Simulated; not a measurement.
# Cs on Al(111): change of the work function, part 2 of 4

Wanted: Δφ(θ) for Cs/Al(111), starting from the fcc site.

Plane-wave DFT, PBE, built-in PAW.

So far, work function, upper face (eV): step 2 (the clean slab) 4.02.

### Step 3. The covered slab, k-mesh 4×4×1, coverage 0.111 ML

System of this step: Cs/Al(111). The cell holds 37 atoms: 36 Al and 1 Cs. Cell: a = 8.591 Å, b = 8.591 Å, c = 28.334 Å, α = 90.0°, β = 90.0°, γ = 60.0°. Vacuum lies along c.

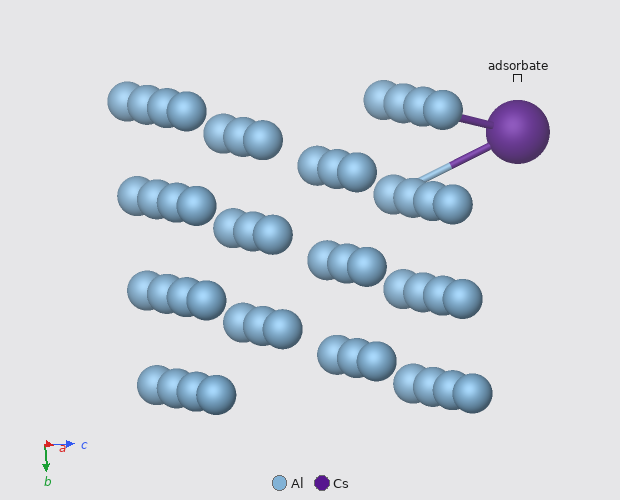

The cell of this step (aluminium light blue, caesium purple). Bonds to atoms that aren't drawn are left out. Some periodic images of atoms are drawn too.

The clean slab as it ended is repeated in the plane and the adsorbate is set on one face; the cell's size fixes the coverage, and the k-mesh shrinks with it to keep the sampling density about even. Adsorbate and upper layers relax, since the dipole depends on the height.

Input file input.yaml:

```yaml
crystal:
  lattice:
    - [8.5913473915, 0.0, 0.0]
    - [4.2956736957, 7.4403250937, 0.0]
    - [0.0, 0.0, 28.333914194]
  atoms:
    - { symbol: Al, position: [0.0, 0.0, 0.3176405469] }
    - { symbol: Al, position: [0.1111111111, 0.1111111111, 0.4001659817] }
    - { symbol: Al, position: [0.2222222222, 0.2222222222, 0.4808357789] }
    - { symbol: Al, position: [0.0, 0.0, 0.5631947678] }
    - { symbol: Al, position: [0.0, 0.3333333333, 0.3176405469] }
    - { symbol: Al, position: [0.1111111111, 0.4444444444, 0.4001659817] }
    - { symbol: Al, position: [0.2222222222, 0.5555555556, 0.4808357789] }
    - { symbol: Al, position: [0.0, 0.3333333333, 0.5631947678] }
    - { symbol: Al, position: [0.0, 0.6666666667, 0.3176405469] }
    - { symbol: Al, position: [0.1111111111, 0.7777777778, 0.4001659817] }
    - { symbol: Al, position: [0.2222222222, 0.8888888889, 0.4808357789] }
    - { symbol: Al, position: [0.0, 0.6666666667, 0.5631947678] }
    - { symbol: Al, position: [0.3333333333, 0.0, 0.3176405469] }
    - { symbol: Al, position: [0.4444444444, 0.1111111111, 0.4001659817] }
    - { symbol: Al, position: [0.5555555556, 0.2222222222, 0.4808357789] }
    - { symbol: Al, position: [0.3333333333, 0.0, 0.5631947678] }
    - { symbol: Al, position: [0.3333333333, 0.3333333333, 0.3176405469] }
    - { symbol: Al, position: [0.4444444444, 0.4444444444, 0.4001659817] }
    - { symbol: Al, position: [0.5555555556, 0.5555555556, 0.4808357789] }
    - { symbol: Al, position: [0.3333333333, 0.3333333333, 0.5631947678] }
    - { symbol: Al, position: [0.3333333333, 0.6666666667, 0.3176405469] }
    - { symbol: Al, position: [0.4444444444, 0.7777777778, 0.4001659817] }
    - { symbol: Al, position: [0.5555555556, 0.8888888889, 0.4808357789] }
    - { symbol: Al, position: [0.3333333333, 0.6666666667, 0.5631947678] }
    - { symbol: Al, position: [0.6666666667, 0.0, 0.3176405469] }
    - { symbol: Al, position: [0.7777777778, 0.1111111111, 0.4001659817] }
    - { symbol: Al, position: [0.8888888889, 0.2222222222, 0.4808357789] }
    - { symbol: Al, position: [0.6666666667, 0.0, 0.5631947678] }
    - { symbol: Al, position: [0.6666666667, 0.3333333333, 0.3176405469] }
    - { symbol: Al, position: [0.7777777778, 0.4444444444, 0.4001659817] }
    - { symbol: Al, position: [0.8888888889, 0.5555555556, 0.4808357789] }
    - { symbol: Al, position: [0.6666666667, 0.3333333333, 0.5631947678] }
    - { symbol: Al, position: [0.6666666667, 0.6666666667, 0.3176405469] }
    - { symbol: Al, position: [0.7777777778, 0.7777777778, 0.4001659817] }
    - { symbol: Al, position: [0.8888888889, 0.8888888889, 0.4808357789] }
    - { symbol: Al, position: [0.6666666667, 0.6666666667, 0.5631947678] }
    - { symbol: Cs, position: [0.1111111111, 0.1111111111, 0.6823594531] }
kpoints:
  mp_grid: { grid: [4, 4, 1] }
hamiltonian:
  xc: pbe
scf:
  occupations: { method: fermi_dirac, width: 0.1 }
  convergence: { dr2_threshold: 1.0e-08 }
efield:
  axis: 3
  dipole_correction: true
  ramp_position: 0.97
  ramp_width: 0.06
relax:
  f_tol: 0.02
  max_steps: 60
  constraints:
    - { sites: [0, 1, 4, 5, 8, 9, 12, 13, 16, 17, 20, 21, 24, 25, 28, 29, 32, 33] }
output:
  write_potential: true
  write_density: true
  volumetric_format: npy
```

Command:

```sh
dft run input.yaml --threads 2 --pin off --max-ram 4096MiB --backend cpu --events-out ev --progress --plain --runs-dir out
```

Numbers of over 12 decimals in the logs are rounded to 6 here.

Log:

```text
[...]
Crystal: 37 atoms, lattice volume = 1811.172 Å³
Basis set: ecut = 420 eV, 35429 PW (Γ), exchange–correlation on 120×120×384 points (8 copies of the dense FFT grid, shifted against one another)
Bands: 96, of which v1, the nominal top of the filled ones, is band 59 counted from 1 (58 counted from 0)
Symmetry: 6 space group operations
[...]
k-points: 4 of 16 (time reversal used)
[...]
SCF iter   1: F=—  HF=-25015.247707 eV  |F-HF|=—  |Δ(HF+E_count)|=         —  Δρ=1.61e-3  dr2=1.62e0  ethr=1.77e-3  p=1.127 e·Å  D=1.13e-1 V/Å  ΔV_dip=-3.19 eV  dr2_dipole=1.09e0  V_vac-E_F(+/−)=0.78/3.97 eV  ⟨swp⟩=19.2  Hψ=3884  notcnv=0  defer=4
[...]
SCF iter  10: F=-25015.124285 eV  HF=-25015.124285 eV  |F-HF|=2.22e-10  |Δ(HF+E_count)|=   2.27e-8  Δρ=1.92e-7  dr2=3.54e-9  ethr=8.55e-12  p=0.933 e·Å  D=9.32e-2 V/Å  ΔV_dip=-2.64 eV  dr2_dipole=2.03e-10  V_vac-E_F(+/−)=1.43/4.07 eV  ⟨swp⟩=10.0  Hψ=2940  notcnv=0
SCF 1 converged in 10 iterations: F = -25015.124285 eV  dr2 = 3.54e-9
[...]
relax step   1: F+E_penalty+E_count = -25015.12428497 eV  Δ(F+E_penalty+E_count) = +0.000e0 eV  max|allowed force component| = 1.848e-1 eV/Å  Δτ_max = 0.0000 Å  (10 SCF iters, accepted)
[...]
SCF iter   7: F=-25015.144068 eV  HF=-25015.144068 eV  |F-HF|=6.25e-9  |Δ(HF+E_count)|=   5.16e-8  Δρ=3.07e-7  dr2=4.14e-9  ethr=8.55e-12  p=0.926 e·Å  D=9.25e-2 V/Å  ΔV_dip=-2.62 eV  dr2_dipole=3.00e-10  V_vac-E_F(+/−)=1.45/4.07 eV  ⟨swp⟩=10.8  Hψ=2664  notcnv=0
SCF 2 converged in 7 iterations: F = -25015.144068 eV  dr2 = 4.14e-9
relax step   2: F+E_penalty+E_count = -25015.14406766 eV  Δ(F+E_penalty+E_count) = -1.978e-2 eV  max|allowed force component| = 1.462e-1 eV/Å  Δτ_max = 0.0496 Å  (7 SCF iters, accepted)
SCF iter   1: F=—  HF=-25015.153147 eV  |F-HF|=—  |Δ(HF+E_count)|=         —  Δρ=4.00e-4  dr2=8.43e-3  ethr=3.10e-4  p=0.926 e·Å  D=9.25e-2 V/Å  ΔV_dip=-2.62 eV  dr2_dipole=1.12e-3  V_vac-E_F(+/−)=1.46/4.08 eV  ⟨swp⟩=3.8  Hψ=951  notcnv=0  defer=3
[...]
SCF iter   8: F=-25015.152287 eV  HF=-25015.152287 eV  |F-HF|=6.18e-10  |Δ(HF+E_count)|=   1.87e-8  Δρ=1.24e-7  dr2=1.34e-9  ethr=8.55e-12  p=0.903 e·Å  D=9.02e-2 V/Å  ΔV_dip=-2.56 eV  dr2_dipole=1.08e-10  V_vac-E_F(+/−)=1.52/4.08 eV  ⟨swp⟩=9.8  Hψ=2472  notcnv=0
SCF 3 converged in 8 iterations: F = -25015.152287 eV  dr2 = 1.34e-9
relax step   3: F+E_penalty+E_count = -25015.15228678 eV  Δ(F+E_penalty+E_count) = -8.219e-3 eV  max|allowed force component| = 7.470e-3 eV/Å  Δτ_max = 0.0992 Å  (8 SCF iters, accepted)
NSCF: frozen V_eff on 4 k-points
[...]
SCF converged after 8 iterations
Free energy (F): -25015.152287 eV
[...]
Internal energy: -25014.594270 eV  (E = F + TS)
E sigma→0 (E₀):  -25014.873279 eV
Entropy (-TS):   -0.558016 eV (-15.082 meV/atom)
Fermi energy:    1.033554 eV
Dipole field:    D = 0.090192 V/Å  (p = 0.902746 e·Å, saw-weighted, corrected)
Work function:   Φ+ = 1.5220 eV   Φ− = 4.0775 eV
[...]
--- Forces (eV/Å), atoms counted from 1 ---
  atom   1  Al     0.00120697     0.00069685    -0.01787058
  atom   2  Al     0.00000000    -0.00000000     0.00783534
  atom   3  Al    -0.00174052    -0.00100489    -0.00221047
  atom   4  Al    -0.00052509    -0.00030316    -0.00699591
  atom   5  Al     0.00000000    -0.00139369    -0.01787058
  atom   6  Al     0.00960428     0.01404480     0.02567278
  atom   7  Al    -0.00013450     0.00007766     0.00201240
  atom   8  Al    -0.00000000     0.00060632    -0.00699591
  atom   9  Al    -0.00626601     0.00361769    -0.01847010
  atom  10  Al    -0.00736101    -0.01533995     0.02567278
  atom  11  Al    -0.00000000     0.00200978    -0.00221047
  atom  12  Al    -0.00182177     0.00105180    -0.00747036
  atom  13  Al    -0.00120697     0.00069685    -0.01787058
  atom  14  Al     0.01696530     0.00129515     0.02567278
  atom  15  Al     0.00000000    -0.00015531     0.00201240
  atom  16  Al     0.00052509    -0.00030316    -0.00699591
  atom  17  Al    -0.00353011    -0.00203811    -0.01475672
  atom  18  Al     0.00000000    -0.00000000     0.03995112
  atom  19  Al     0.00013450     0.00007766     0.00201240
  atom  20  Al     0.00090657     0.00052341    -0.00027882
  atom  21  Al    -0.00000000     0.00407622    -0.01475672
  atom  22  Al     0.00736101    -0.01533995     0.02567278
  atom  23  Al    -0.00441509     0.00254905     0.00390746
  atom  24  Al     0.00000000    -0.00104682    -0.00027882
  atom  25  Al     0.00000000    -0.00723537    -0.01847010
  atom  26  Al    -0.01696530     0.00129515     0.02567278
  atom  27  Al     0.00174052    -0.00100489    -0.00221047
  atom  28  Al     0.00000000    -0.00210360    -0.00747036
  atom  29  Al     0.00353011    -0.00203811    -0.01475672
  atom  30  Al    -0.00960428     0.01404480     0.02567278
  atom  31  Al     0.00000000    -0.00509811     0.00390746
  atom  32  Al    -0.00090657     0.00052341    -0.00027882
  atom  33  Al     0.00626601     0.00361769    -0.01847010
  atom  34  Al     0.00000000    -0.00000000    -0.02176626
  atom  35  Al     0.00441509     0.00254905     0.00390746
  atom  36  Al     0.00182177     0.00105180    -0.00747036
  atom  37  Cs     0.00000000    -0.00000000     0.00633706
  max |Σ_I F_I| component: 5.31e-6 eV/Å
--- Band table (eV) ---
  k-point 0: bands = [... 55 lower, 0.4123, 0.6426, 0.6426, 0.6525, 0.6611, 0.6611, 0.6708, 1.3648, ... 33 higher]
  k-point 1: bands = [... 55 lower, 0.7217, 0.7278, 0.8303, 0.8360, 0.8569, 0.9596, 0.9801, 1.5248, ... 33 higher]
  k-point 2: bands = [... 55 lower, 1.0022, 1.0307, 1.1169, 1.2625, 1.2869, 1.2939, 1.2945, 1.8901, ... 33 higher]
  k-point 3: bands = [... 55 lower, 0.8626, 1.1126, 1.1201, 1.2884, 1.3519, 1.4150, 1.4553, 1.4691, ... 33 higher]
--- Relaxed structure (3 steps of the walk, 3 accepted, 0 SCFs on fresh bases) ---
  F+E_penalty+E_count = -25015.15228678 eV   max|allowed force component| = 7.470e-3 eV/Å
  atoms:
    - { symbol: Al, position: [1.1111113280699718e-11, 1.1111113280699722e-11, 0.3176405469] }
    - { symbol: Al, position: [0.111111, 0.111111, 0.400166] }
    - { symbol: Al, position: [0.222883, 0.222883, 0.480949] }
    - { symbol: Al, position: [-0.00102781, -0.00102781, 0.562046] }
    - { symbol: Al, position: [1.1111084274872951e-11, 0.333333, 0.3176405469] }
    - { symbol: Al, position: [0.111111, 0.444444, 0.400166] }
    - { symbol: Al, position: [0.222409, 0.555462, 0.481867] }
    - { symbol: Al, position: [-0.00102781, 0.335389, 0.562046] }
    - { symbol: Al, position: [-2.2222224060897133e-11, 0.666667, 0.3176405469] }
    - { symbol: Al, position: [0.111111, 0.777778, 0.400166] }
    - { symbol: Al, position: [0.222883, 0.887568, 0.480949] }
    - { symbol: Al, position: [4.878909424965716e-5, 0.666642, 0.564897] }
    - { symbol: Al, position: [0.333333, 1.1111113280699722e-11, 0.3176405469] }
    - { symbol: Al, position: [0.444444, 0.111111, 0.400166] }
    - { symbol: Al, position: [0.555462, 0.222409, 0.481867] }
    - { symbol: Al, position: [0.335389, -0.00102781, 0.562046] }
    - { symbol: Al, position: [0.333333, 0.333333, 0.3176405469] }
    - { symbol: Al, position: [0.444444, 0.444444, 0.400166] }
    - { symbol: Al, position: [0.555462, 0.555462, 0.481867] }
    - { symbol: Al, position: [0.333154, 0.333154, 0.565353] }
    - { symbol: Al, position: [0.333333, 0.666667, 0.3176405469] }
    - { symbol: Al, position: [0.444444, 0.777778, 0.400166] }
    - { symbol: Al, position: [0.556830, 0.888252, 0.481315] }
    - { symbol: Al, position: [0.333154, 0.667024, 0.565353] }
    - { symbol: Al, position: [0.666667, -2.2222204306928902e-11, 0.3176405469] }
    - { symbol: Al, position: [0.777778, 0.111111, 0.400166] }
    - { symbol: Al, position: [0.887568, 0.222883, 0.480949] }
    - { symbol: Al, position: [0.666642, 4.8789094249645736e-5, 0.564897] }
    - { symbol: Al, position: [0.666667, 0.333333, 0.3176405469] }
    - { symbol: Al, position: [0.777778, 0.444444, 0.400166] }
    - { symbol: Al, position: [0.888252, 0.556830, 0.481315] }
    - { symbol: Al, position: [0.667024, 0.333154, 0.565353] }
    - { symbol: Al, position: [0.666667, 0.666667, 0.3176405469] }
    - { symbol: Al, position: [0.777778, 0.777778, 0.400166] }
    - { symbol: Al, position: [0.888252, 0.888252, 0.481315] }
    - { symbol: Al, position: [0.666642, 0.666642, 0.564897] }
    - { symbol: Cs, position: [0.111111, 0.111111, 0.677108] }
```

Elapsed: 2.2 min, on 2 threads of Arm Neoverse V1, shared host; peak memory 2.2 GiB; 4.3 min of CPU time.

The steps of the relaxation:

| step | energy less that of the first step (eV) | largest force component (eV/Å) |
| --- | --- | --- |
| 1 | 0.0000 | 0.1848 |
| 2 | -0.0198 | 0.1462 |
| 3 | -0.0280 | 0.0075 |

The run keeps the 6 symmetry operations that it works with, so distortions that break them were not tested.

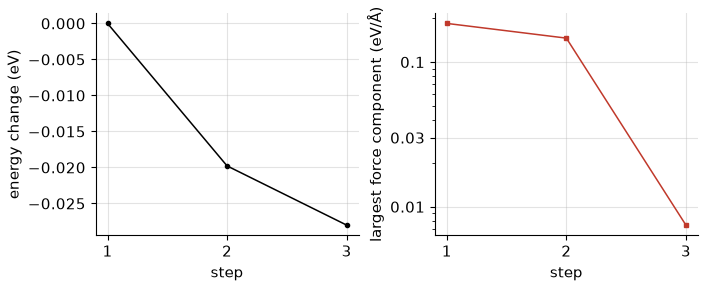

Energy and largest force along the relaxation.

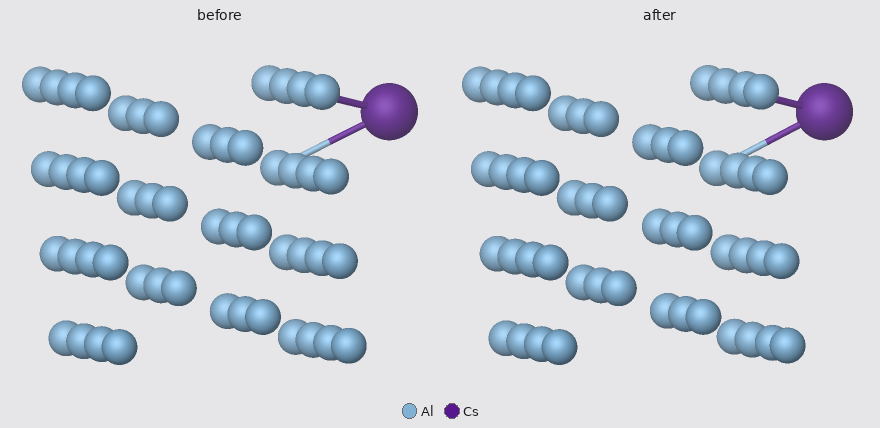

The structure before and after the relaxation, drawn at the same scale. Bonds to atoms that aren't drawn are left out.

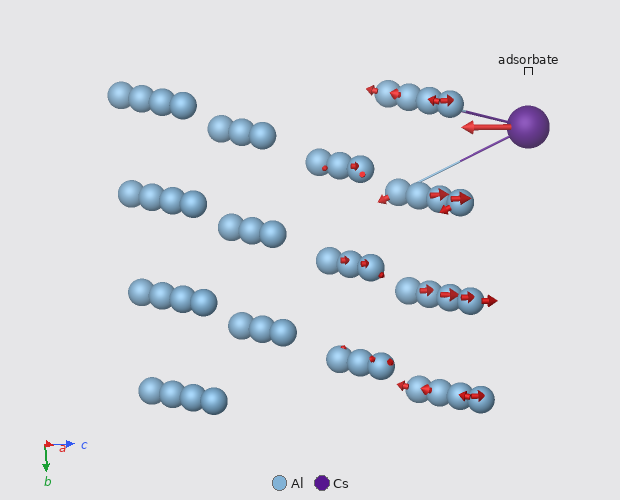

Displacements in the relaxation, exaggerated; the longest in the cell stands for 0.15 Å. Bonds to atoms that aren't drawn are left out. Some periodic images of atoms are drawn too.

The atoms that moved most (Å):

| atom | dx | dy | dz | length |
| --- | --- | --- | --- | --- |
| Cs37 | 0.000 | 0.000 | -0.149 | 0.149 |
| Al32 | 0.002 | -0.001 | 0.061 | 0.061 |
| Al24 | 0.000 | 0.003 | 0.061 | 0.061 |
| Al20 | -0.002 | -0.001 | 0.061 | 0.061 |
| Al28 | 0.000 | 0.000 | 0.048 | 0.048 |
| Al12 | 0.000 | 0.000 | 0.048 | 0.048 |
| Al36 | 0.000 | 0.000 | 0.048 | 0.048 |
| Al8 | 0.000 | 0.015 | -0.033 | 0.036 |

The relaxed structure:

```cif
data_structure
_symmetry_space_group_name_H-M 'P 1'
_symmetry_Int_Tables_number 1
_cell_length_a 8.5913
_cell_length_b 8.5913
_cell_length_c 28.3339
_cell_angle_alpha 90.000
_cell_angle_beta 90.000
_cell_angle_gamma 60.000
_cell_volume 1811.17
loop_
_atom_site_label
_atom_site_type_symbol
_atom_site_fract_x
_atom_site_fract_y
_atom_site_fract_z
_atom_site_occupancy
Al1 Al 0.00000 0.00000 0.31764 1
Al2 Al 0.11111 0.11111 0.40017 1
Al3 Al 0.22288 0.22288 0.48095 1
Al4 Al 0.99897 0.99897 0.56205 1
Al5 Al 0.00000 0.33333 0.31764 1
Al6 Al 0.11111 0.44444 0.40017 1
Al7 Al 0.22241 0.55546 0.48187 1
Al8 Al 0.99897 0.33539 0.56205 1
Al9 Al 0.00000 0.66667 0.31764 1
Al10 Al 0.11111 0.77778 0.40017 1
Al11 Al 0.22288 0.88757 0.48095 1
Al12 Al 0.00005 0.66664 0.56490 1
Al13 Al 0.33333 0.00000 0.31764 1
Al14 Al 0.44444 0.11111 0.40017 1
Al15 Al 0.55546 0.22241 0.48187 1
Al16 Al 0.33539 0.99897 0.56205 1
Al17 Al 0.33333 0.33333 0.31764 1
Al18 Al 0.44444 0.44444 0.40017 1
Al19 Al 0.55546 0.55546 0.48187 1
Al20 Al 0.33315 0.33315 0.56535 1
Al21 Al 0.33333 0.66667 0.31764 1
Al22 Al 0.44444 0.77778 0.40017 1
Al23 Al 0.55683 0.88825 0.48131 1
Al24 Al 0.33315 0.66702 0.56535 1
Al25 Al 0.66667 0.00000 0.31764 1
Al26 Al 0.77778 0.11111 0.40017 1
Al27 Al 0.88757 0.22288 0.48095 1
Al28 Al 0.66664 0.00005 0.56490 1
Al29 Al 0.66667 0.33333 0.31764 1
Al30 Al 0.77778 0.44444 0.40017 1
Al31 Al 0.88825 0.55683 0.48131 1
Al32 Al 0.66702 0.33315 0.56535 1
Al33 Al 0.66667 0.66667 0.31764 1
Al34 Al 0.77778 0.77778 0.40017 1
Al35 Al 0.88825 0.88825 0.48131 1
Al36 Al 0.66664 0.66664 0.56490 1
Cs37 Cs 0.11111 0.11111 0.67711 1
```

This step gave:

| Property | Result |
| --- | --- |
| energy at zero smearing | -25014.8733 eV |
| work function, upper face | 1.522 eV |
| work function, lower face | 4.077 eV |
| dipole along the normal | 0.9027 e·Å |
| step between the vacuum levels | -2.555 eV |

Running mean over 2.338 Å of the planar mean; the ramp of the sawtooth is left out. Electron's electrostatic potential energy less the Fermi level against z:

| z (Å) | electron's electrostatic potential energy less the Fermi level (eV) |
| --- | --- |
| 4 | 4.08 |
| 6 | 3.98 |
| 8 | -1.34 |
| 10 | -4.56 |
| 12 | -4.71 |
| 14 | -4.58 |
| 16 | -4.36 |
| 18 | 1.38 |
| 20 | 0.663 |
| 22 | 1.49 |
| 24 | 1.52 |

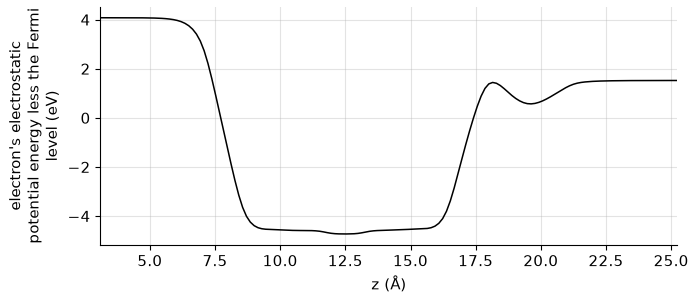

Electron's electrostatic potential energy less the Fermi level, plotted against z.

The relaxation took 3 steps and lowered the energy by 0.028 eV; the largest force on the free atoms ends at 0.0075 eV/Å.

The covered face has 1.52 eV, -2.50 eV against the clean one; the bare back face has moved by +0.06 eV, a measure of how thin the slab is.

[end of part 2 of 4]

[Logs are printed without paths, hosts, clocks, repeated set-up lines and the standing remarks that a program may print on its own settings, such as how far it seeks lower states.]

[Hosts, paths, dates, database ids (printed as entryN), source tags and the programs' standing remarks are cut or masked in the printed files.]

[Maps of the electrostatic potential energy from the program leave out the sawtooth potential of an applied field or a dipole correction, so their vacuum need not be flat; planar profiles and work functions include it.]
